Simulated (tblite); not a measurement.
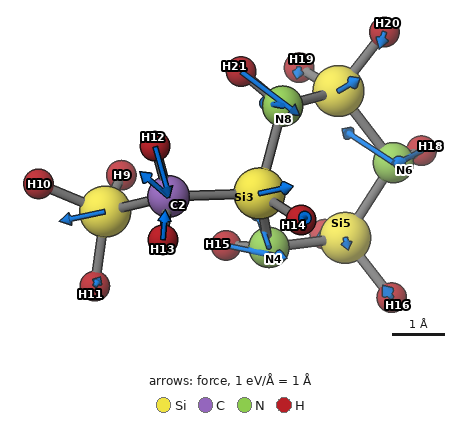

Starting geometry of CH₁₃N₃Si₄ with the computed forces as blue arrows. A ball-and-stick model, seen at a tilt.

Method: GFN2-xTB geometry optimisation, gas phase in tblite 0.8.0. 

Question: What follows when this structure is relaxed?

Answer: It isn't relaxed: the largest force vector, on an N atom, is 1.69 eV/Å. The final displacements follow the starting forces only in part (cosine between the two patterns 0.32). Over 158 geometry steps the energy falls by 0.909 eV. The atom that moves furthest after the best rigid fit is an H atom (1.56 Å). By element the largest moves are H 1.56 Å, N 0.51 Å, Si 0.28 Å, C 0.09 Å. Near-neighbour distances that change, for instance: N–Si 1.790 → 1.725 Å, H–N 1.054 → 1.005 Å, N–Si 1.768 → 1.723 Å, C–Si 1.863 → 1.896 Å. Bond angles that change, for instance: Si–N–Si 111.5° → 128.2°, Si–N–Si 114.4° → 126.5°, Si–N–Si 116.9° → 127.3°. Among other motions, torsion angles change about C–Si by about 30°, C–Si by about 25°.

Cost: the GFN2-xTB geometry optimisation behind this (21 atoms in its input) took 6 s (wall time) on one thread of Intel Xeon at 2.5 GHz, with a peak memory of 0.18 GiB. The host was shared with other jobs.
